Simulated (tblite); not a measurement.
## Run report: BSi₂H₇O₂, geometry relaxation (part 1 of 2)

The run: geometry relaxation of BSi₂H₇O₂, SMILES B[SiH2]O[SiH2]O. Method and program: GFN2-xTB geometry optimisation, gas phase (tblite 0.8.0).

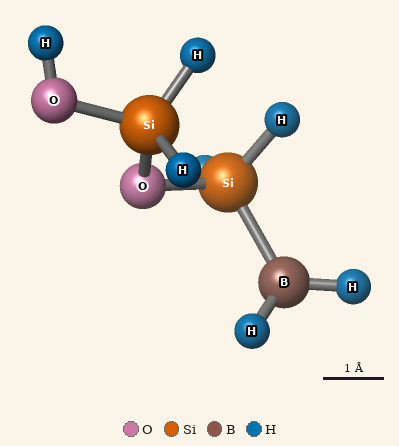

Figure 1. The input geometry (ball-and-stick view, seen at a tilt).

**Input file**
```
{"job": {"kind": "relax", "xc": "GFN2-xTB", "basis": "xTB"}, "charge": 0, "multiplicity": 1}
O      2.961887    -0.183179    -0.860265
Si     1.529824     0.290682    -0.046854
O      0.245310    -0.569932    -0.798473
Si    -1.076960    -0.758623     0.274417
B     -2.487641     0.462762    -0.332255
H      3.662303    -0.509682    -0.250980
H      1.333866     1.734762    -0.274970
H      1.600329     0.024092     1.387023
H     -1.502175    -2.171642     0.212912
H     -0.760334    -0.354723     1.652948
H     -2.282484     1.091131    -1.342320
H     -3.238139     0.971538     0.410617
```

The first line tells a small driver script what to run in tblite; the rest is the geometry in Å.

Run on 1 CPU thread, shared host.

Launch command:
```bash
OMP_NUM_THREADS=1 python <driver script> task.json out
```

**Output**
```
step      E/eV     max force
  0    -448.73883    3.025
  1    -449.05033    2.050
  2    -449.22178    1.493
  3    -449.27648    0.933
  4    -449.35282    0.584
  5    -449.37244    0.610
  6    -449.41481    0.562
  7    -449.42706    0.507
  8    -449.44952    0.311
  9    -449.46304    0.366
 10    -449.48254    0.384
 11    -449.49776    0.418
 12    -449.51027    0.312
 13    -449.51979    0.251
 14    -449.52975    0.296
 15    -449.54361    0.414
 16    -449.56398    0.394
 17    -449.58359    0.364
 18    -449.60025    0.378
 19    -449.61594    0.341
 20    -449.62362    0.225
 21    -449.62727    0.151
 22    -449.63016    0.137
 23    -449.63347    0.187
 24    -449.63785    0.236
 25    -449.64198    0.177
 26    -449.64435    0.112
 27    -449.64551    0.100
 28    -449.64654    0.117
 29    -449.64799    0.156
 30    -449.65047    0.138
 31    -449.65204    0.110
 32    -449.65312    0.104
 33    -449.65461    0.121
 34    -449.65737    0.189
 35    -449.66229    0.290
 36    -449.66780    0.301
 37    -449.67292    0.173
 38    -449.67544    0.269
 39    -449.67870    0.194
 40    -449.68191    0.202
 41    -449.68965    0.408
 42    -449.69430    0.160
 43    -449.69810    0.235
 44    -449.70109    0.170
 45    -449.70356    0.187
 46    -449.70829    0.147
 47    -449.71253    0.298
 48    -449.71457    0.307
 49    -449.71809    0.209
 50    -449.71987    0.183
 51    -449.72197    0.183
 52    -449.72418    0.157
 53    -449.72617    0.138
 54    -449.72743    0.060
 55    -449.72800    0.088
 56    -449.72845    0.083
 57    -449.72904    0.048
 58    -449.73017    0.095
 59    -449.73091    0.055
 60    -449.73124    0.041
 61    -449.73147    0.039
 62    -449.73165    0.040
 63    -449.73196    0.060
 64    -449.73235    0.063
 65    -449.73273    0.050
 66    -449.73296    0.031
 67    -449.73308    0.025
 68    -449.73321    0.036
 69    -449.73341    0.046
 70    -449.73365    0.053
 71    -449.73385    0.037
 72    -449.73396    0.026
 73    -449.73403    0.020
 74    -449.73411    0.025
 75    -449.73431    0.030
 76    -449.73459    0.037
 77    -449.73493    0.043
 78    -449.73525    0.053
 79    -449.73554    0.055
 80    -449.73579    0.054
 81    -449.73605    0.049
 82    -449.73631    0.053
 83    -449.73654    0.064
 84    -449.73681    0.062
 85    -449.73712    0.042
 86    -449.73733    0.033
 87    -449.73748    0.038
 88    -449.73764    0.042
 89    -449.73778    0.036
 90    -449.73791    0.040
 91    -449.73804    0.035
 92    -449.73824    0.031
 93    -449.73839    0.035
 94    -449.73851    0.022
 95    -449.73858    0.021
 96    -449.73863    0.022
 97    -449.73870    0.026
 98    -449.73885    0.038
 99    -449.73910    0.043
100    -449.73939    0.033
101    -449.73961    0.026
102    -449.73970    0.030
103    -449.73978    0.029
104    -449.73984    0.026
105    -449.74000    0.028
106    -449.74011    0.038
107    -449.74039    0.054
108    -449.74074    0.060
109    -449.74116    0.045
110    -449.74141    0.030
111    -449.74150    0.045
112    -449.74148    0.073
113    -449.74167    0.029
114    -449.74176    0.021
115    -449.74196    0.027
116    -449.74213    0.036
117    -449.74237    0.042
118    -449.74255    0.032
119    -449.74264    0.023
120    -449.74269    0.020
121    -449.74273    0.016
122    -449.74276    0.017
123    -449.74277    0.012
124    -449.74278    0.005
```

**Trajectory as extended XYZ (Å, eV, eV/Å), 26 frames, from step=0 to step=124**
```
12
Properties=species:S:1:pos:R:3:forces:R:3 step=0 energy=-448.73883
O     2.9619   -0.1832   -0.8603   -0.9170   0.1150   2.0240
Si    1.5298    0.2907   -0.0469    0.5370  -0.9570  -2.3330
O     0.2453   -0.5699   -0.7985    0.7500   0.9400   2.7760
Si   -1.0770   -0.7586    0.2744   -0.5650   0.0170  -1.4110
B    -2.4876    0.4628   -0.3323    0.7790   1.1490  -0.4560
H     3.6623   -0.5097   -0.2510   -0.8620   0.4070  -0.9390
H     1.3339    1.7348   -0.2750    0.0160  -0.4010  -0.0520
H     1.6003    0.0241    1.3870    0.1900  -0.1300  -0.1390
H    -1.5022   -2.1716    0.2129    0.4540   0.0070   0.0990
H    -0.7603   -0.3547    1.6529    0.2100  -0.2790   0.0780
H    -2.2825    1.0911   -1.3423   -0.4000  -0.5360   0.4690
H    -3.2381    0.9715    0.4106   -0.1910  -0.3310  -0.1160
12
Properties=species:S:1:pos:R:3:forces:R:3 step=5 energy=-449.37244
O     2.9112   -0.1843   -0.8091   -0.1340  -0.0050  -0.1300
Si    1.5497    0.2912   -0.0720    0.1930  -0.1770  -0.1620
O     0.2667   -0.5411   -0.5962    0.1110  -0.0880   0.0460
Si   -1.1379   -0.7456    0.2327   -0.0640  -0.0680   0.2520
B    -2.4306    0.5637   -0.3330   -0.0770   0.1850  -0.2110
H     3.6395   -0.5015   -0.2863    0.0130  -0.0400  -0.0490
H     1.3379    1.6964   -0.3009   -0.0380   0.3530  -0.2320
H     1.6294    0.0181    1.3362    0.2350  -0.0550   0.5600
H    -1.4436   -2.1792    0.2122    0.1430  -0.0680  -0.0880
H    -0.7537   -0.4084    1.6206   -0.0760  -0.2200   0.1670
H    -2.3230    1.0850   -1.3662   -0.1310   0.1610  -0.1630
H    -3.2597    0.9329    0.3938   -0.1750   0.0220   0.0100
12
Properties=species:S:1:pos:R:3:forces:R:3 step=10 energy=-449.48254
O     2.8821   -0.2029   -0.8412   -0.0970   0.0410   0.0700
Si    1.5758    0.3075   -0.0253    0.0860  -0.0610   0.1350
O     0.2927   -0.5616   -0.4864    0.0910   0.1360   0.0510
Si   -1.1619   -0.7308    0.2594    0.0140  -0.0580   0.3460
B    -2.4452    0.6179   -0.3741    0.0650  -0.1860   0.0110
H     3.6289   -0.5130   -0.3398    0.0530  -0.0540  -0.1040
H     1.3449    1.7102   -0.3798    0.0400  -0.1540   0.0640
H     1.7408    0.0327    1.4167    0.0890   0.2140  -0.2520
H    -1.3771   -2.1953    0.1689   -0.0610   0.2470  -0.0980
H    -0.7951   -0.5171    1.7039   -0.2680  -0.0930  -0.2580
H    -2.3894    1.1475   -1.4213    0.0060  -0.0630   0.1430
H    -3.3108    0.9322    0.3507   -0.0170   0.0320  -0.1090
12
Properties=species:S:1:pos:R:3:forces:R:3 step=15 energy=-449.54361
O     2.8581   -0.2160   -0.8547    0.1600  -0.0770  -0.1060
Si    1.6124    0.3159    0.0211    0.0370   0.1500  -0.0400
O     0.3094   -0.5405   -0.3726   -0.0390   0.0020   0.0740
Si   -1.1701   -0.7166    0.3128   -0.1220   0.0580  -0.3910
B    -2.4505    0.5984   -0.3868   -0.1040   0.1250   0.0860
H     3.6405   -0.5438   -0.4258    0.0420  -0.0640  -0.0580
H     1.3648    1.6825   -0.4141    0.0290   0.0840   0.0820
H     1.8684    0.1212    1.4437    0.0380   0.1020   0.0490
H    -1.3635   -2.1489    0.0956   -0.1740  -0.1810  -0.1000
H    -0.9121   -0.6190    1.7466   -0.0350   0.0720   0.3620
H    -2.4200    1.1586   -1.4141    0.2210  -0.1660  -0.0650
H    -3.3515    0.9354    0.2802   -0.0530  -0.1050   0.1060
12
Properties=species:S:1:pos:R:3:forces:R:3 step=20 energy=-449.62362
O     2.8632   -0.2539   -0.8993   -0.1500   0.0410   0.0580
Si    1.6996    0.3512    0.0582    0.0030   0.0330  -0.0290
O     0.3296   -0.4796   -0.1396    0.0360  -0.0260   0.0540
Si   -1.2200   -0.7073    0.3467    0.0910  -0.0730   0.1930
B    -2.4762    0.6138   -0.3665    0.0340  -0.1350  -0.0790
H     3.6809   -0.6234   -0.5807   -0.1120  -0.0090   0.0390
H     1.4096    1.6915   -0.4240    0.0910   0.1150  -0.0590
H     2.0718    0.3093    1.4712    0.0450  -0.0500  -0.0380
H    -1.4245   -2.1087   -0.0637   -0.0580   0.0160  -0.0260
H    -1.1409   -0.7483    1.8316    0.0040   0.0000  -0.1250
H    -2.3621    1.0917   -1.4257    0.0500   0.0680  -0.0350
H    -3.4451    0.8909    0.2235   -0.0340   0.0200   0.0480
12
Properties=species:S:1:pos:R:3:forces:R:3 step=25 energy=-449.64198
O     2.8231   -0.2612   -0.9061   -0.0140   0.0050  -0.1070
Si    1.7134    0.3882    0.0769   -0.0360  -0.0130   0.0590
O     0.3469   -0.4682   -0.0231   -0.0240   0.0800   0.0220
Si   -1.2239   -0.7180    0.3787   -0.0190   0.0610  -0.1650
B    -2.4790    0.5886   -0.3803    0.0070   0.0680   0.0100
H     3.6429   -0.6505   -0.6215   -0.0710  -0.0330   0.0600
H     1.4568    1.7212   -0.4545   -0.0060  -0.0050   0.0140
H     2.1633    0.3524    1.4684   -0.0120   0.0180  -0.0320
H    -1.4469   -2.0879   -0.1191    0.0210  -0.0420   0.0140
H    -1.2073   -0.8048    1.8468    0.0160  -0.0220   0.1040
H    -2.3400    1.0940   -1.4301    0.0410  -0.0490   0.0760
H    -3.4636    0.8734    0.1957    0.0980  -0.0670  -0.0560
12
Properties=species:S:1:pos:R:3:forces:R:3 step=30 energy=-449.65047
O     2.7963   -0.2590   -0.9324    0.0240   0.0050   0.0740
Si    1.7176    0.4051    0.0819    0.0170   0.0210  -0.0480
O     0.3445   -0.4381    0.0295   -0.0120   0.0180  -0.0470
Si   -1.2291   -0.7198    0.3780   -0.0100  -0.0990   0.0960
B    -2.4642    0.5906   -0.3824    0.0180  -0.0400   0.0090
H     3.5936   -0.6739   -0.6174   -0.0720  -0.0440  -0.0410
H     1.4743    1.7359   -0.4597   -0.0330   0.0040   0.0240
H     2.1964    0.3723    1.4616    0.0100   0.0150  -0.0070
H    -1.4496   -2.0922   -0.1364    0.0670   0.0710   0.0420
H    -1.2285   -0.8308    1.8553   -0.0120  -0.0210  -0.0630
H    -2.3093    1.0893   -1.4270    0.0290   0.0470  -0.0220
H    -3.4563    0.8478    0.1810   -0.0270   0.0220  -0.0160
12
Properties=species:S:1:pos:R:3:forces:R:3 step=35 energy=-449.66229
O     2.7437   -0.2461   -0.9559    0.1430  -0.0350   0.0470
Si    1.7270    0.4505    0.0956   -0.1060  -0.0150   0.0280
O     0.3333   -0.3635    0.1257    0.0060  -0.0290   0.1000
Si   -1.2347   -0.7408    0.4178    0.0970   0.2560  -0.0950
B    -2.4365    0.5729   -0.3912   -0.0920   0.0540  -0.0090
H     3.4744   -0.7775   -0.6524   -0.0700  -0.0500  -0.0860
H     1.4859    1.7681   -0.4659   -0.0450   0.0640  -0.0140
H     2.2947    0.4443    1.4441   -0.0630  -0.0150  -0.0210
H    -1.4017   -2.0754   -0.1658    0.0550  -0.2090  -0.0420
H    -1.3024   -0.9259    1.8786    0.0360   0.0040   0.0290
H    -2.2342    1.1070   -1.4150    0.0600  -0.0400   0.0730
H    -3.4637    0.8136    0.1162   -0.0210   0.0140  -0.0100
12
Properties=species:S:1:pos:R:3:forces:R:3 step=40 energy=-449.68191
O     2.7083   -0.2250   -0.9588    0.0560   0.0170  -0.0600
Si    1.7157    0.5019    0.0967    0.1610   0.0610   0.0360
O     0.3212   -0.2883    0.2312    0.0520  -0.0600   0.0470
Si   -1.2322   -0.7407    0.4333   -0.0530  -0.1940  -0.0120
B    -2.4156    0.5720   -0.3989    0.0140  -0.0720   0.0010
H     3.3097   -0.9150   -0.6903   -0.0990  -0.0060  -0.0540
H     1.4713    1.8213   -0.4668   -0.0080  -0.0520  -0.0500
H     2.3522    0.4968    1.4091   -0.0670   0.0250   0.1110
H    -1.3057   -2.0963   -0.1703    0.0290   0.1020   0.0020
H    -1.3382   -1.0104    1.8844    0.0150   0.0960  -0.0470
H    -2.1283    1.1287   -1.3877   -0.0170   0.0220   0.0430
H    -3.4724    0.7822    0.0498   -0.0820   0.0610  -0.0180
12
Properties=species:S:1:pos:R:3:forces:R:3 step=45 energy=-449.70356
O     2.7021   -0.2010   -0.9664    0.0260  -0.0490   0.1070
Si    1.7346    0.5304    0.1143   -0.1020  -0.0510  -0.0360
O     0.3408   -0.2617    0.3215   -0.0380  -0.0290  -0.0240
Si   -1.2168   -0.7572    0.4327    0.0710   0.0340   0.0910
B    -2.4176    0.5512   -0.4013    0.0770   0.0180   0.0100
H     3.1681   -1.0080   -0.7491   -0.1290   0.1080  -0.0800
H     1.4520    1.8242   -0.4909    0.0560  -0.0600  -0.0190
H     2.3616    0.5415    1.4301    0.0120   0.0390   0.0540
H    -1.2123   -2.0999   -0.1811   -0.0030  -0.0080  -0.0690
H    -1.3536   -1.0345    1.8793   -0.0150   0.0740  -0.0430
H    -2.0754    1.1553   -1.3425    0.0130   0.0200  -0.0380
H    -3.4976    0.7870   -0.0148    0.0330  -0.0970   0.0450
12
Properties=species:S:1:pos:R:3:forces:R:3 step=50 energy=-449.71987
O     2.6612   -0.1874   -0.9575    0.0460  -0.1760   0.0230
Si    1.7271    0.5520    0.1414    0.0410   0.0250   0.0050
O     0.3472   -0.2370    0.4233    0.0340  -0.0270  -0.0310
Si   -1.1983   -0.7686    0.4446   -0.0260   0.0380  -0.0180
B    -2.3822    0.5453   -0.4007    0.0170  -0.0080  -0.0770
H     3.0078   -1.0666   -0.8122   -0.0720   0.1010  -0.0460
H     1.4756    1.8180   -0.5245   -0.0440   0.0260   0.0190
H     2.3936    0.6016    1.4393   -0.0310   0.0230   0.0160
H    -1.1530   -2.0926   -0.2223    0.0000   0.0700   0.0320
H    -1.3864   -1.0474    1.8792   -0.0200  -0.0230   0.0160
H    -2.0196    1.1764   -1.3181    0.0120   0.0180   0.0140
H    -3.4872    0.7334   -0.0607    0.0440  -0.0660   0.0480
12
Properties=species:S:1:pos:R:3:forces:R:3 step=55 energy=-449.72800
O     2.6348   -0.1993   -0.9483    0.0280  -0.0830   0.0140
Si    1.7304    0.5725    0.1539   -0.0070  -0.0200  -0.0220
O     0.3593   -0.2235    0.4633    0.0300  -0.0010   0.0200
Si   -1.1820   -0.7650    0.4504    0.0770  -0.0050   0.0050
B    -2.3520    0.5360   -0.4174    0.0200   0.0100   0.0150
H     2.8665   -1.1219   -0.8630   -0.0340   0.0680   0.0100
H     1.4630    1.8249   -0.5339   -0.0150   0.0170   0.0350
H     2.3899    0.6524    1.4546    0.0000   0.0120  -0.0310
H    -1.0906   -2.0758   -0.2296   -0.0340  -0.0110   0.0230
H    -1.4058   -1.0573    1.8795   -0.0020  -0.0120  -0.0270
H    -1.9633    1.2074   -1.2933   -0.0470   0.0220  -0.0010
H    -3.4643    0.6767   -0.0843   -0.0170   0.0040  -0.0380
```

Timing: the GFN2-xTB geometry optimisation behind this (12 atoms in its input) needed 2.8 s of wall time on one thread of Arm Neoverse V1. The machine was shared with other jobs.
